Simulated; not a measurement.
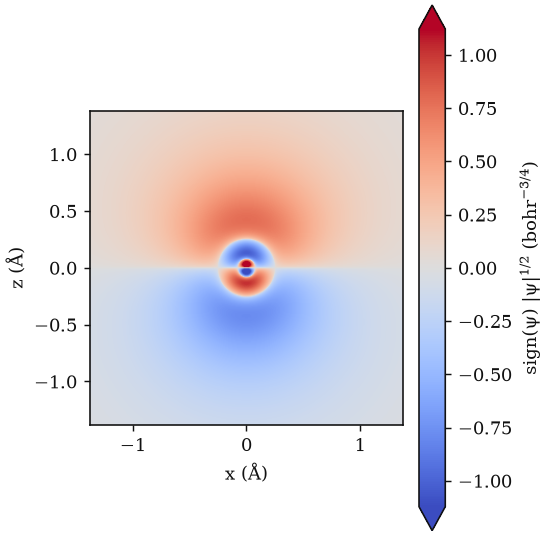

Fig. 1: One occupied orbital of down spin is shown. In the xz plane through the nucleus, the colour gives the signed square root of ψ. (1 bohr = 0.529 Å.) The radial function comes from the spherical calculation and is multiplied by a real spherical harmonic; the overall sign is chosen so that the largest lobe of P(r) is positive. It is 4p(z) of down spin. It has the nodal plane xy and 2 radial nodes, at r = 0.150 and 0.478 bohr. The outermost maximum of P² lies at 0.954 bohr, ⟨r⟩ = 1.09 bohr, 90 % of the charge lies within 1.62 bohr, and the eigenvalue is −56.5 eV, with 3 electrons in the shell for this spin.

Run report: Rh⁺, atomic calculation

- system: the rhodium ion Rh⁺ in the configuration [Ar] 3d10 4s1.5 4p6 4d8.5 (4s: 1 up, 0.5 down, 4d: 5 up, 3.5 down).
- method: non-relativistic Kohn-Sham, PBE, spin-polarised, spherical densities, point nucleus (the in-house radial solver)

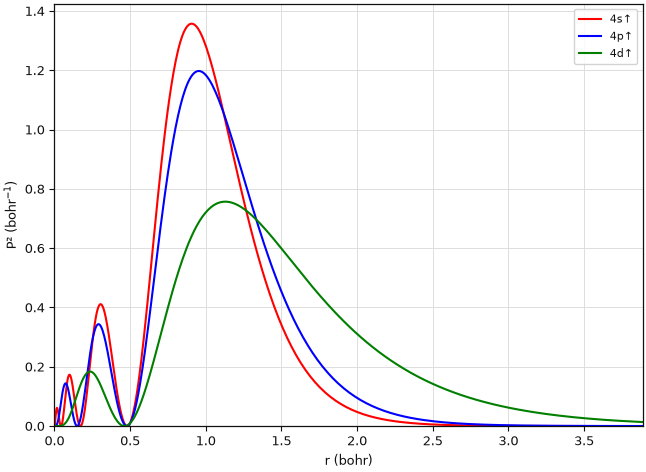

Fig. 2: The radial probability densities P² of 4p up, 4s up and 4d up. 4s up: outer maximum at 0.907 bohr, ⟨r⟩ = 1.01 bohr, 3 nodes, eigenvalue −86.0 eV; 4p up: outer maximum at 0.954 bohr, ⟨r⟩ = 1.09 bohr, 2 nodes, eigenvalue −58.1 eV; 4d up: outer maximum at 1.13 bohr, ⟨r⟩ = 1.50 bohr, 1 node, eigenvalue −14.9 eV.

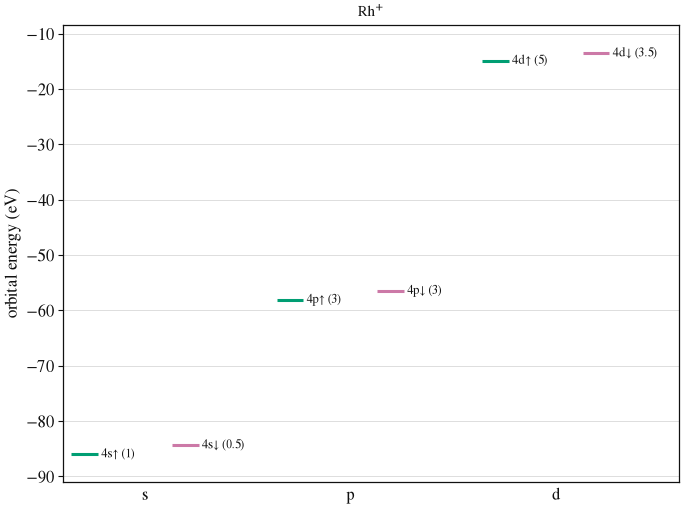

Fig. 3: The outer levels are drawn by angular momentum (occupations in brackets, up spins at the left of each column and down spins at the right). The highest occupied level is 4d down at −13.5 eV. The highest 4 occupied levels, from the top down, are 4d down (−13.5 eV), 4d up (−14.9 eV), 4p down (−56.5 eV), 4p up (−58.1 eV). The largest exchange splitting (down less up) among the shells drawn in both spins is that of 4s, 1.66 eV. The open 4s shell lies under a filled one.

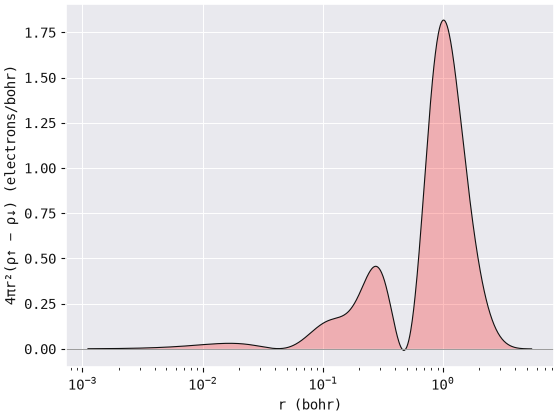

Fig. 4: The radial spin density. The curve integrates to 2 unpaired electrons, held by 4s (+0.5) and 4d (+1.5). Its largest value, 1.82 electrons/bohr, lies near r = 1.0 bohr. Regions of the opposite sign are negligible. At the nucleus the spin density is 48.2 bohr⁻³.

Input and output of the run follow.

## The input
```
Z 45
configuration [Ar] 3d10 4s1.5 4p6 4d8.5
relativity non-relativistic
functional pbe,pbe
spin polarised
nucleus point
```

Energies in input and log are in hartree, lengths in bohr.

The run was one of a batch that the task file lists, launched with:
```bash
python <driver script> task.json out
```

## Log
```
1s      1   1.0000        -822.51780269
2s      1   1.0000        -117.25305793
2p      1   3.0000        -108.72672976
3s      1   1.0000         -21.13519294
3p      1   3.0000         -17.75902977
3d      1   5.0000         -11.53782700
4s      1   1.0000          -3.15980453
4p      1   3.0000          -2.13451092
4d      1   5.0000          -0.54610963
1s      2   1.0000        -822.51329036
2s      2   1.0000        -117.24033504
2p      2   3.0000        -108.71637170
3s      2   1.0000         -21.12572589
3p      2   3.0000         -17.74858926
3d      2   5.0000         -11.52438113
4s      2   0.5000          -3.09894525
4p      2   3.0000          -2.07495822
4d      2   3.5000          -0.49697933
Etot -4686.07466820214
Ekin 4684.018755694466
Encl -11144.226772935657
Eh 1909.5859234458721
Exc -135.452574406821
err 2.9297686183889578e-09
it 14
```

## Orbitals

```tsv
orbital	occupation	energy (eV)	⟨r⟩ (bohr)	outer maximum (bohr)
1s up	1	−22381.8	0.03385	0.0224
1s down	1	−22381.7	0.03385	0.0224
2s up	1	−3190.6	0.1473	0.125
2s down	1	−3190.3	0.1473	0.125
2p up	3	−2958.6	0.1260	0.0979
2p down	3	−2958.3	0.1260	0.0979
3s up	1	−575.118	0.4030	0.363
3s down	1	−574.860	0.4029	0.363
3p up	3	−483.248	0.3959	0.350
3p down	3	−482.964	0.3958	0.350
3d up	5	−313.960	0.3700	0.292
3d down	5	−313.594	0.3698	0.292
4s up	1	−85.983	1.008	0.907
4s down	0.5	−84.327	1.009	0.906
4p up	3	−58.083	1.091	0.954
4p down	3	−56.462	1.093	0.954
4d up	5	−14.860	1.495	1.13
4d down	3.5	−13.523	1.528	1.13
```

## Results in brief

| quantity | value |
| --- | --- |
| outcome | converged |
| total energy | −4686.0747 hartree |
| kinetic energy | 4684.0188 hartree |
| electron–nucleus energy | −11144.2268 hartree |
| Hartree energy | 1909.5859 hartree |
| exchange–correlation energy | −135.452574 hartree |
| radius at density 0.001 e/bohr³ | 3.71 bohr |
| SCF iterations | 14 |
| hardware | 1 CPU thread, shared host |

## Remarks

Relativity is left out, which matters for an atom this heavy.

Timing: the run behind this took 0.22 s on one thread (processor not recorded).
